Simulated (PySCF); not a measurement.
# C3H5Cl3OSi: what the fields show

Input

```
{"job": {"kind": "nmr", "xc": "PBE0", "basis": "pcSseg-1"}, "charge": 0, "multiplicity": 1}
O     -2.107266    -1.224116     0.850888
C     -1.003111    -1.170886     0.385025
C     -0.090864    -0.004198     0.521289
Si    -0.701660     1.239195    -0.845913
C      1.357905    -0.350600     0.354838
Cl     1.831027    -1.728705     1.401581
Cl     2.391816     1.029065     0.787892
Cl     1.703207    -0.792369    -1.329765
H     -0.603566    -1.986690    -0.245838
H     -0.243912     0.461538     1.496143
H     -1.010881     0.481116    -2.053545
H     -1.898985     1.847594    -0.276430
H      0.371902     2.199543    -1.063890
```

Run with:

```sh
OMP_NUM_THREADS=1 python probes_run.py task.json out
```

Geometry: GFN2-xTB.

The calculation used PBE0/pcSseg-1, SCF density, gas phase, non-relativistic in PySCF.

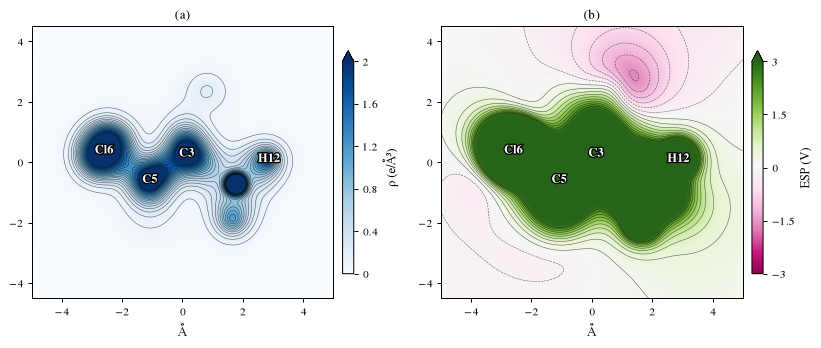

Figure 1. (a) electron density; (b) molecular electrostatic potential on the plane of atoms C3, C5 and Cl6.

> Read the bonding off the picture.

The section cuts through C, Cl and H sites.
C–C (1.50 Å): the density is about 1.7 e/Å³ at the midpoint.
C–Cl (1.79 Å): ρ at the midpoint is about 1.3 e/Å³.
In this plane, outside the dense part of the molecule, the potential is most negative (−1.6 V) near O1, which lies off the plane.

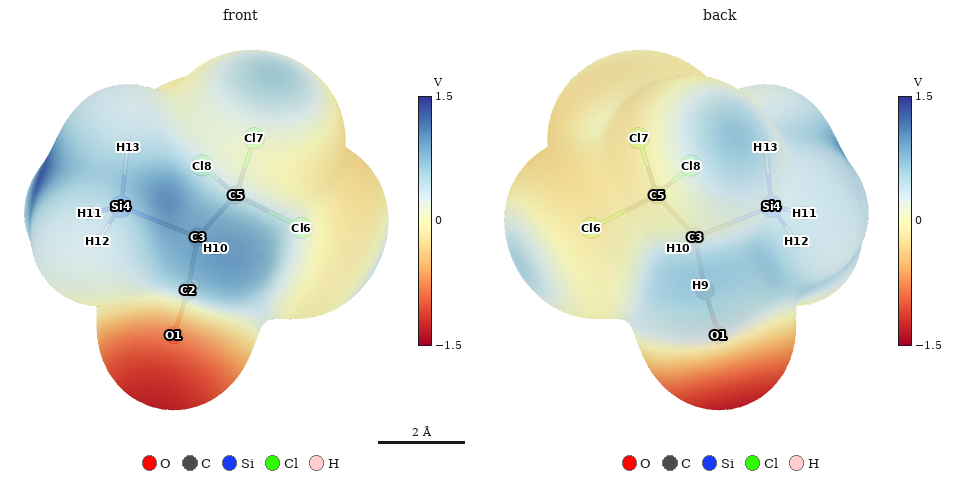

Figure 2. The electrostatic potential painted on the density surface at 0.001 e/bohr³, seen from the front and from behind; red is negative and blue positive.

> Describe the electrostatic potential map.

The most negative region (about −1.3 V) lies over O1, the most positive (about +1.2 V) over Si4. Cl6 shows a σ-hole: about +0.6 V at the tip opposite its bond, against about −0.1 V on its flanks. Cl7 shows a σ-hole: about +0.7 V at the tip opposite its bond, against about 0.0 V on its flanks. Cl8 shows a σ-hole: about +0.7 V at the tip opposite its bond, against about +0.1 V on its flanks. O1 is a likely acceptor of a hydrogen bond.

> What dipole moment does the calculation give?

Its dipole moment is 1.90 D.

Run time: the PBE0/pcSseg-1 NMR shielding run behind this (13 atoms in its input) took 70 s of wall time on one thread of Arm Neoverse N1, with a peak memory of 0.9 GiB. The host was shared, so the time is rough.
